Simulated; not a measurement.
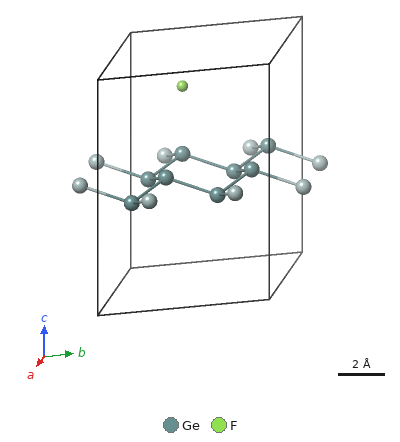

Fig. 1: The structure as given in the input (ball-and-stick view of the cell of the calculation, with the vacuum cut short, seen slightly off an axis; neighbours outside the cell are drawn fainter). An atom can appear more than once, as a periodic image.

## Ge8F: one change and its effect

System: Ge8F (slab, 9 atoms in the cell).
Method of run 1: DFT PBE+D3(BJ), scalar-relativistic, plane waves, PAW, PAW set soft_1, spin-polarised.

Text and figures count atoms from 1; the logs count them from 0 in places.

## The input, run 1
```yaml
crystal:
  lattice:
    - [8.045379086, 0.0, 0.0]
    - [-4.022689543, 6.9675026716, 0.0]
    - [0.0, 0.0, 17.784261026]
  atoms:
    - { symbol: Ge, position: [0.1666666667, 0.3333333333, 0.2633936276] }
    - { symbol: Ge, position: [0.1666666667, 0.8333333333, 0.2633936276] }
    - { symbol: Ge, position: [0.6666666667, 0.3333333333, 0.2633936276] }
    - { symbol: Ge, position: [0.6666666667, 0.8333333333, 0.2633936276] }
    - { symbol: Ge, position: [0.3333333333, 0.1666666667, 0.2249179763] }
    - { symbol: Ge, position: [0.3333333333, 0.6666666667, 0.2249179763] }
    - { symbol: Ge, position: [0.8333333333, 0.1666666667, 0.2249179763] }
    - { symbol: Ge, position: [0.8333333333, 0.6666666667, 0.2249179763] }
    - { symbol: F, position: [0.1666666667, 0.3333333333, 0.4377050592], spin: 1.0 }
basis:
  ecutwfc: 420
kpoints:
  mp_grid: { grid: [6, 6, 1] }
hamiltonian:
  xc: pbe
  pseudopotentials: { kind: paw, paw: { folder: soft_1 } }
  dispersion: d3bj
scf:
  occupations: { method: gaussian, width: 0.1 }
output:
  forces: true
  eigenvalues: true
  populations: true
magnetization:
  spin_polarized: true
efield:
  axis: 3
  dipole_correction: true
  ramp_width: 0.04
```

Launched with:
```bash
dft run input.yaml --threads 2 --pin off --max-ram 6144MiB --backend cpu --events-out ev --progress --plain --runs-dir out
```

Hardware: 2 threads of AMD EPYC (Zen 5), 32 GiB of memory available, shared host.

## Output, shortened to warnings, some set-up lines, iterations and results (run 1)
```
Basis set: ecut = 420 eV, 19589 PW (Γ), exchange–correlation on 108×108×240 points (8 copies of the dense FFT grid, shifted against one another)
Symmetry: 6 space group operations
k-points: 7 of 36 (time reversal used)
[...]
SCF iter   1: F=—  HF=-35166.370354 eV  |F-HF|=—  |Δ(HF+E_count)|=         —  Δρ=2.41e-2 (↑7.02e-3 ↓2.41e-2)  dr2=1.11e1  dr2_m=1.16e0  M=0.004 μB ∫|m|=0.141 μB  β_m=0.30  …
SCF iter   2: F=—  HF=-35163.664913 eV  |F-HF|=—  |Δ(HF+E_count)|=    2.71e0  Δρ=1.44e-2 (↑9.39e-3 ↓1.44e-2)  dr2=6.19e0  dr2_m=9.67e-2  M=0.920 μB ∫|m|=1.037 μB  β_m=1.00  …
SCF iter   3: F=—  HF=-35163.831176 eV  |F-HF|=—  |Δ(HF+E_count)|=   1.66e-1  Δρ=1.74e-2 (↑5.94e-3 ↓1.74e-2)  dr2=4.44e0  dr2_m=1.03e0  M=0.007 μB ∫|m|=0.159 μB  β_m=0.30  …
SCF iter   4: F=—  HF=-35164.412031 eV  |F-HF|=—  |Δ(HF+E_count)|=   5.81e-1  Δρ=4.34e-2 (↑8.33e-3 ↓4.34e-2)  dr2=4.60e1  dr2_m=2.97e0  M=2.250 μB ∫|m|=2.425 μB  β_m=1.00  …
SCF iter   5: F=—  HF=-35162.283044 eV  |F-HF|=—  |Δ(HF+E_count)|=    2.13e0  Δρ=1.97e-2 (↑1.97e-2 ↓4.82e-3)  dr2=4.93e0  dr2_m=1.11e0  M=1.110 μB ∫|m|=1.304 μB  β_m=0.30  …
[... 31 lines ...]
SCF iter  37: F=-35163.152003 eV  HF=-35163.152007 eV  |F-HF|=3.89e-6  |Δ(HF+E_count)|=   2.33e-6  Δρ=1.40e-5 (↑3.35e-6 ↓1.40e-5)  dr2=5.17e-6  dr2_m=2.91e-7  M=0.673 μB …
SCF iter  38: F=-35163.152008 eV  HF=-35163.152008 eV  |F-HF|=4.96e-7  |Δ(HF+E_count)|=   1.07e-6  Δρ=5.72e-6 (↑1.22e-6 ↓5.72e-6)  dr2=7.30e-7  dr2_m=5.58e-8  M=0.672 μB …
SCF iter  39: F=-35163.152008 eV  HF=-35163.152008 eV  |F-HF|=2.30e-8  |Δ(HF+E_count)|=   2.33e-7  Δρ=1.54e-6 (↑3.94e-7 ↓1.54e-6)  dr2=3.76e-8  dr2_m=5.63e-9  M=0.672 μB …
SCF iter  40: F=-35163.152008 eV  HF=-35163.152008 eV  |F-HF|=3.59e-9  |Δ(HF+E_count)|=   1.73e-8  Δρ=5.04e-7 (↑9.75e-8 ↓5.04e-7)  dr2=4.04e-9  dr2_m=5.89e-10  M=0.672 μB …
SCF 1 converged in 40 iterations: F = -35163.152008 eV  dr2 = 4.04e-9
at 10 of the mixer's solves, the last at iteration 32, it left a direction of its history that read negative out of its fit and stepped the other way along it
SCF converged after 40 iterations
Magnetization: 0.6716 μB (59.8358 up, 59.1642 down)
Absolute magnetization: 0.8034 μB (∫|ρ↑−ρ↓|, with the PAW one-centre terms)
Spin contamination: 0.0486 ħ² per cell (⟨S²⟩ above its minimum at these occupations)
Per-site moments (μB) at R_I (Å): [(0.0028204869311109562, 0.9987462009385606), (-0.0017080863934894857, 0.9987462009385608), (-0.0017080863934891492, 0.9987462009385608), (-0.0017080863934894094, 0.9987462009385608), (0.017486313735654683, 0.9987462009385608), (0.017486313735654884, …
Free energy (F): -35163.152008 eV
Harris-Foulkes:  -35163.152008 eV  (|F-HF|=3.59e-9)
Internal energy: -35163.122995 eV  (E = F + TS)
E sigma→0 (E₀):  -35163.137502 eV
Entropy (-TS):   -0.029013 eV (-3.224 meV/atom)
Fermi energy:    -3.652977 eV
Dipole field:    D = -0.153246 V/Å  (p = -0.844281 e·Å, saw-weighted, corrected)
Work function:   Φ+ = 7.5502 eV   Φ− = 4.8248 eV
Levels:          The Fermi level and band energies are counted from a zero that moves with the ramp; work functions are not
--- Per-component energies (eV) ---
  E_band       = -2544.375296
  E_kinetic    = 924.364246
  E_local      = -66195.945766  (includes V_loc(G=0)·N_el)
  E_nonlocal   = 1814.706976
  E_hartree    = 31959.232036
  E_xc         = -643.277896
  E_vxc        = -608.799786  (∫ρ·V_xc dr)
  E_paw        = -16293.279014  (= ΣΔE_a)
  E_vpaw       = -2372.726741  (= ΣTr[D̂ρ^β])
  E_aug_tail   = 0.000804  (compensation charges beyond the density's cutoff)
  E_efield     = 0.064691  (sawtooth field / dipole correction)
  E_vefield    = -24.444397  (∫n·V_field dr)
  E_ewald      = 13272.283782
  E_disp       = -1.272855  (pairwise vdW)
  E_smearing   = -0.029013  (= −TS)
  E_closure    = -0.000000  (closes the sum)
  Σ components = -35163.152008   (vs F -35163.152008, Δ=0.00e0)
--- Forces (eV/Å), atoms counted from 1 ---
  atom   1  Ge     0.00000000    -0.00000000     0.82202699
  atom   2  Ge     0.02630598     0.01518776     0.02795189
  atom   3  Ge    -0.00000000    -0.03037553     0.02795189
  atom   4  Ge    -0.02630598     0.01518776     0.02795189
  atom   5  Ge     0.09203102    -0.05313413     0.02526356
  atom   6  Ge     0.00000000     0.10626826     0.02526356
  atom   7  Ge    -0.09203102    -0.05313413     0.02526356
  atom   8  Ge     0.00000000     0.00000000     0.00738351
  atom   9  F      0.00000000     0.00000000    -0.98907427
  max |Σ_I F_I| component: 1.74e-5 eV/Å
[...]
```

The input of run 2 differs as follows (lines with − go, lines with + come):
```diff
-    - { symbol: F, position: [0.1666666667, 0.3333333333, 0.4377050592], spin: 1.0 }
+    - { symbol: F, position: [0.2222222222, 0.4444444444, 0.4377050592], spin: 1.0 }
```

Predict how the results change.

With the same functional and potentials, run 2 lies 5.4 meV per atom higher. The largest force goes from 0.989 to 0.865 eV/Å. The SCF takes 38 iterations against 40. The irreducible k-points go from 7 to 13. On the same kind of shared host run 2 took about 1.8 times as long.

## Output, shortened to warnings, some set-up lines, iterations and results (run 2)
```
Basis set: ecut = 420 eV, 19589 PW (Γ), exchange–correlation on 108×108×240 points (8 copies of the dense FFT grid, shifted against one another)
Symmetry: 2 space group operations
k-points: 13 of 36 (time reversal used)
[...]
SCF iter   1: F=—  HF=-35166.363797 eV  |F-HF|=—  |Δ(HF+E_count)|=         —  Δρ=2.42e-2 (↑7.02e-3 ↓2.42e-2)  dr2=1.12e1  dr2_m=1.16e0  M=0.003 μB ∫|m|=0.140 μB  β_m=0.30  …
SCF iter   2: F=—  HF=-35163.629844 eV  |F-HF|=—  |Δ(HF+E_count)|=    2.73e0  Δρ=1.45e-2 (↑9.24e-3 ↓1.45e-2)  dr2=6.16e0  dr2_m=1.05e-1  M=0.937 μB ∫|m|=1.051 μB  β_m=1.00  …
SCF iter   3: F=—  HF=-35163.778230 eV  |F-HF|=—  |Δ(HF+E_count)|=   1.48e-1  Δρ=1.77e-2 (↑5.99e-3 ↓1.77e-2)  dr2=4.56e0  dr2_m=1.07e0  M=0.006 μB ∫|m|=0.159 μB  β_m=0.30  …
SCF iter   4: F=—  HF=-35164.445142 eV  |F-HF|=—  |Δ(HF+E_count)|=   6.67e-1  Δρ=4.56e-2 (↑8.20e-3 ↓4.56e-2)  dr2=5.04e1  dr2_m=3.36e0  M=2.350 μB ∫|m|=2.550 μB  β_m=1.00  …
SCF iter   5: F=—  HF=-35162.151394 eV  |F-HF|=—  |Δ(HF+E_count)|=    2.29e0  Δρ=2.07e-2 (↑2.07e-2 ↓6.20e-3)  dr2=5.12e0  dr2_m=1.33e0  M=1.112 μB ∫|m|=1.330 μB  β_m=0.30  …
[... 29 lines ...]
SCF iter  35: F=-35163.103153 eV  HF=-35163.103155 eV  |F-HF|=2.31e-6  |Δ(HF+E_count)|=   1.73e-5  Δρ=5.14e-5 (↑1.81e-5 ↓5.14e-5)  dr2=2.27e-5  dr2_m=8.32e-6  M=0.622 μB …
SCF iter  36: F=-35163.103177 eV  HF=-35163.103181 eV  |F-HF|=3.81e-6  |Δ(HF+E_count)|=   2.59e-5  Δρ=1.50e-5 (↑3.17e-6 ↓1.50e-5)  dr2=4.42e-6  dr2_m=4.66e-7  M=0.623 μB …
SCF iter  37: F=-35163.103182 eV  HF=-35163.103182 eV  |F-HF|=2.96e-9  |Δ(HF+E_count)|=   7.62e-7  Δρ=3.26e-6 (↑1.06e-6 ↓3.26e-6)  dr2=1.85e-7  dr2_m=2.42e-8  M=0.625 μB …
SCF iter  38: F=-35163.103182 eV  HF=-35163.103182 eV  |F-HF|=1.88e-8  |Δ(HF+E_count)|=   1.71e-7  Δρ=4.00e-7 (↑3.57e-7 ↓4.00e-7)  dr2=4.28e-9  dr2_m=6.54e-10  M=0.625 μB …
SCF 1 converged in 38 iterations: F = -35163.103182 eV  dr2 = 4.28e-9
at 3 of the mixer's solves, the last at iteration 34, it left a direction of its history that read negative out of its fit and stepped the other way along it
SCF converged after 38 iterations
Magnetization: 0.6249 μB (59.8124 up, 59.1876 down)
Absolute magnetization: 0.7055 μB (∫|ρ↑−ρ↓|, with the PAW one-centre terms)
Spin contamination: 0.0518 ħ² per cell (⟨S²⟩ above its minimum at these occupations)
Per-site moments (μB) at R_I (Å): [(0.004936437647842209, 0.9987462008450811), (-0.0004036466123396855, 0.9987462008450814), (0.0012921968488194056, 0.9987462008450814), (-0.0004036466123397777, 0.9987462008450814), (0.008971024083594646, 0.9987462008450811), (0.01787136970441501, …
Free energy (F): -35163.103182 eV
Harris-Foulkes:  -35163.103182 eV  (|F-HF|=1.88e-8)
Internal energy: -35163.071549 eV  (E = F + TS)
E sigma→0 (E₀):  -35163.087365 eV
Entropy (-TS):   -0.031633 eV (-3.515 meV/atom)
Fermi energy:    -3.649772 eV
Dipole field:    D = -0.151328 V/Å  (p = -0.833715 e·Å, saw-weighted, corrected)
Work function:   Φ+ = 7.5302 eV   Φ− = 4.8389 eV
Levels:          The Fermi level and band energies are counted from a zero that moves with the ramp; work functions are not
--- Per-component energies (eV) ---
  E_band       = -2543.213256
  E_kinetic    = 924.365693
  E_local      = -66191.072036  (includes V_loc(G=0)·N_el)
  E_nonlocal   = 1814.653962
  E_hartree    = 31957.138587
  E_xc         = -643.272575
  E_vxc        = -608.783919  (∫ρ·V_xc dr)
  E_paw        = -16293.160197  (= ΣΔE_a)
  E_vpaw       = -2372.512104  (= ΣTr[D̂ρ^β])
  E_aug_tail   = 0.000801  (compensation charges beyond the density's cutoff)
  E_efield     = 0.063082  (sawtooth field / dipole correction)
  E_vefield    = -24.140067  (∫n·V_field dr)
  E_ewald      = 13269.484518
  E_disp       = -1.273384  (pairwise vdW)
  E_smearing   = -0.031633  (= −TS)
  E_closure    = 0.000000  (closes the sum)
  Σ components = -35163.103182   (vs F -35163.103182, Δ=0.00e0)
--- Forces (eV/Å), atoms counted from 1 ---
  atom   1  Ge     0.00000000     0.11683546     0.65723554
  atom   2  Ge     0.01881007     0.00629472     0.04078262
  atom   3  Ge     0.00000000    -0.00980557     0.04464580
  atom   4  Ge    -0.01881007     0.00629472     0.04078262
  atom   5  Ge     0.06882761    -0.04723846     0.00159472
  atom   6  Ge     0.00000000     0.07916288     0.06863089
  atom   7  Ge    -0.06882761    -0.04723846     0.00159472
  atom   8  Ge     0.00000000     0.00020646     0.00341312
  atom   9  F      0.00000000    -0.10451960    -0.85864641
  max |Σ_I F_I| component: 3.36e-5 eV/Å
[...]
```

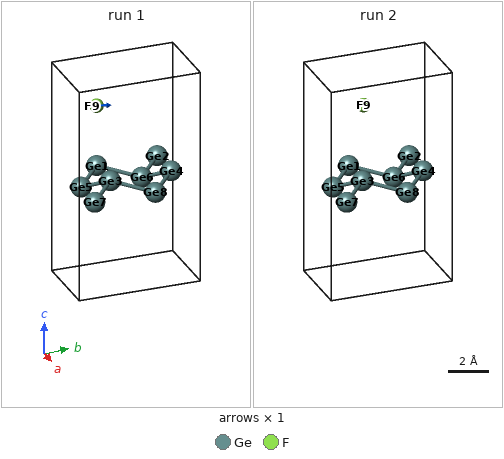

Fig. 2: The two input geometries at one scale (ball-and-stick view of the cell of the calculation, with the vacuum cut short, seen slightly off an axis). The blue arrows on the first give the shifts of the atoms relative to the cell, at true length. F9 moves most: 0.77 Å. Ge stays in place. The lattice vectors keep their values.

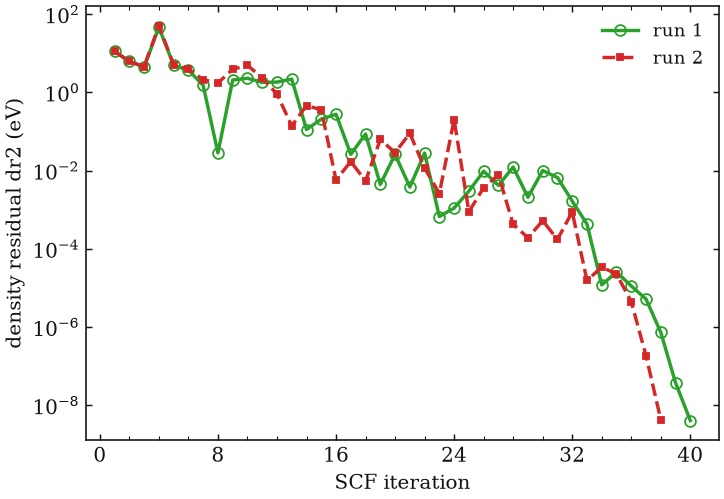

Fig. 3: Convergence of the two runs: density residual dr2 against the SCF iteration. Run 1 takes 40 iterations in all, and run 2 takes 38.

## The two runs side by side

```csv
quantity,run 1,run 2
outcome,converged,converged
free energy per atom (eV),−3907.0169,−3907.0115
"energy per atom, smearing taken to zero (eV)",−3907.0153,−3907.0097
gap on the mesh (eV),0.00,0.00
net moment of the cell (μB),0.67,0.62
absolute moment of the cell (μB),0.80,0.71
work function (eV),7.55,7.53
largest force (eV/Å),0.989,0.865
SCF iterations,40,38
irreducible k-points,7,13
plane waves at Γ,19589,19589
wall time (shared host),40 s,71 s
```
